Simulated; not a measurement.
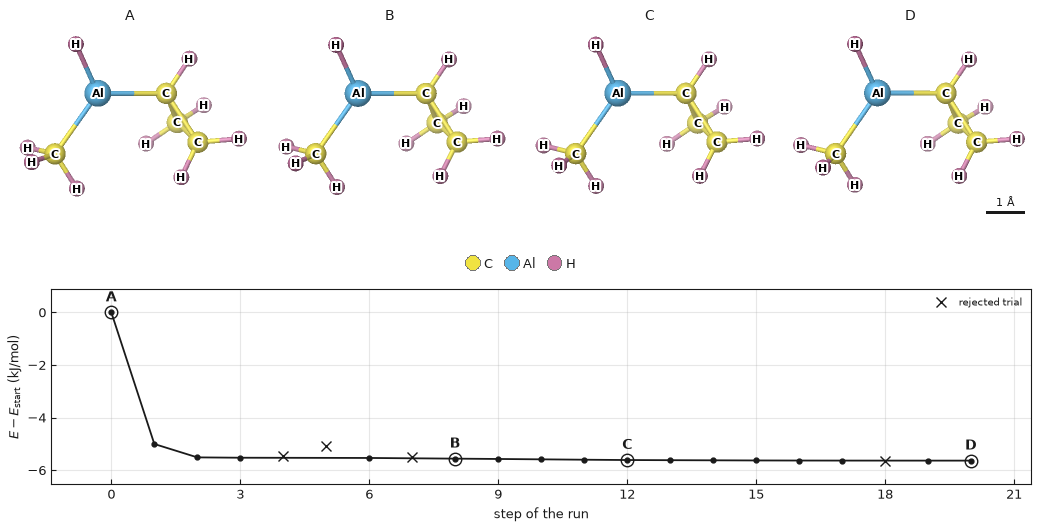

Frames of a relaxation of C4H9Al, marked on the history of the run. Style: ball-and-stick. Shown at a tilt.

The start comes from PBE-D4/def2-SVP.

Level of theory: RKS PBE0-D4/def2-TZVP.

Input
```yaml
crystal:
  periodic: [false, false, false]
  atoms:
    - {symbol: C, position_ang: [-1.975232, 1.013720, 0.354949]}
    - {symbol: Al, position_ang: [-0.243713, 0.761014, 1.259565]}
    - {symbol: C, position_ang: [1.141272, -0.287147, 0.371613]}
    - {symbol: C, position_ang: [0.764056, -1.503649, -0.484914]}
    - {symbol: C, position_ang: [1.245541, -0.260320, -1.160740]}
    - {symbol: H, position_ang: [-2.164845, 0.274688, -0.451153]}
    - {symbol: H, position_ang: [-2.014906, 2.021579, -0.115420]}
    - {symbol: H, position_ang: [-2.828102, 0.973088, 1.064617]}
    - {symbol: H, position_ang: [0.032588, 1.444310, 2.687801]}
    - {symbol: H, position_ang: [2.118528, -0.392613, 0.876410]}
    - {symbol: H, position_ang: [1.439117, -2.374344, -0.453891]}
    - {symbol: H, position_ang: [-0.300496, -1.777060, -0.584529]}
    - {symbol: H, position_ang: [2.255376, -0.263163, -1.602395]}
    - {symbol: H, position_ang: [0.517915, 0.340597, -1.733113]}
basis:
  gaussian: {orbitals: def2-TZVP}
hamiltonian: {xc: pbe0, dispersion: d4}
relax: {f_tol: 0.005, max_steps: 150}
```

Launched with:
```bash
dft run in.yaml --threads 4 --pin off --events-out ev --progress --plain --max-ram 10444MiB
```

**What happens along the run?**

After 16 accepted moves (20 points after the start) the energy has fallen by 5.63 kJ/mol. The largest force component goes from 0.59 to 0.0031 eV/Å. The line search rejected the trial steps at points 4, 5, 7, 18 of the run, counted from 0. The forces were under the threshold at step 6 (counted from 0), but the run went on from there. The largest move after the best rigid fit is that of H8, 0.33 Å. Largest moves by element: H 0.33 Å, Al 0.07 Å, C 0.05 Å. Near-neighbour distances that change, for instance: Al2–C3 1.951 → 1.932 Å, C4–H11 1.102 → 1.084 Å, C3–H10 1.105 → 1.087 Å, C1–H7 1.113 → 1.095 Å. Cost: 80 s on 4 threads of Arm Neoverse V1, on a shared host. From step 0 to 8: H8 moves most (0.11 Å), energy −5.56 kJ/mol. From step 8 to 12: H7 moves most (0.12 Å), energy −0.05 kJ/mol. From step 12 to 20: H7 moves most (0.12 Å), energy −0.02 kJ/mol.
